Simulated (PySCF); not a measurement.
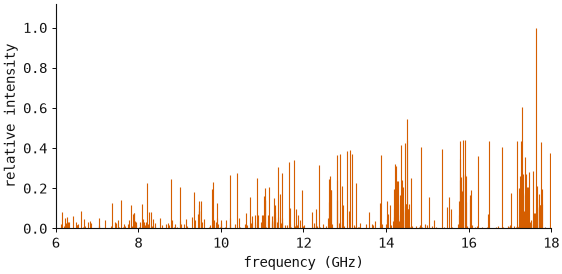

Ge₂PH₇S, SMILES [PH2][GeH2][S][GeH3], singlet. Simulated rotational absorption lines between 6 and 18 GHz at 3 K: rigid rotor with the equilibrium constants and dipole of one optimised conformer (PBE0-D3(BJ)/def2-SVP, PySCF), commonest isotopes; no centrifugal distortion, hyperfine structure, internal rotation or nuclear-spin weights; lines within 1 MHz of each other are summed.

What are the rotational constants, and what kind of rotor is it?

Answer. Rotational constants A, B, C = 2.405, 0.8729, 0.6970 GHz; Ray's κ = −0.79, an asymmetric top on the prolate side.

Which dipole components drive the lines?

Answer.
|μa|, |μb|, |μc| = 0.86, 0.71, 0.58 D; a-type lines carry 54 % of the intensity in this range.

Known limits of this run: coarse grid, loose stop and no frequency check, small forces are noise and the end may be a saddle.

Run time: the PBE0-D3(BJ)/def2-SVP geometry optimisation behind this (11 atoms in its input) took 94 s on one thread of Arm Neoverse V2, with a peak memory of 0.58 GiB. The host was shared with other jobs, which can slow a run.
